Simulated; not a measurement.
Am¹²⁺ (Z = 95, 83 electrons); electrons: [Xe] 4f14 5d10 5f1 6s2 6p2 (open shells shared over both j by 2j + 1). Level of theory: Dirac Kohn-Sham, PBE, spin-unpolarised, spherical densities, finite nucleus. Computed with the in-house radial solver.

```
Z 95
configuration [Hg] 5f1 6p2
relativity Dirac
functional pbe,pbe
spin unpolarised
j_filling average
nucleus finite rms 5.9048 fm
c 137.035999084
```

Wanted: the number of electrons inside radius r (solid) and the radial density 4πr²ρ (dashed).

The count levels off at 83 electrons. Half of them lie within 0.289 bohr, 90 % within 0.908 bohr and 99 % within 1.65 bohr. The radial density has minima at 0.0172, 0.0709 and 0.199 bohr, where the count stands at 2.1, 10.9 and 30.2; these part the shells that the density resolves.

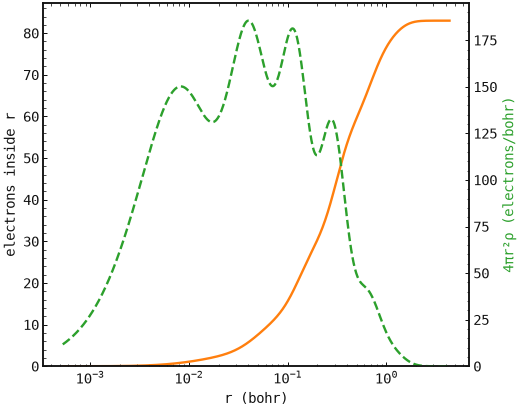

The run behind this needed 0.17 s (wall time) on one thread (processor not recorded).
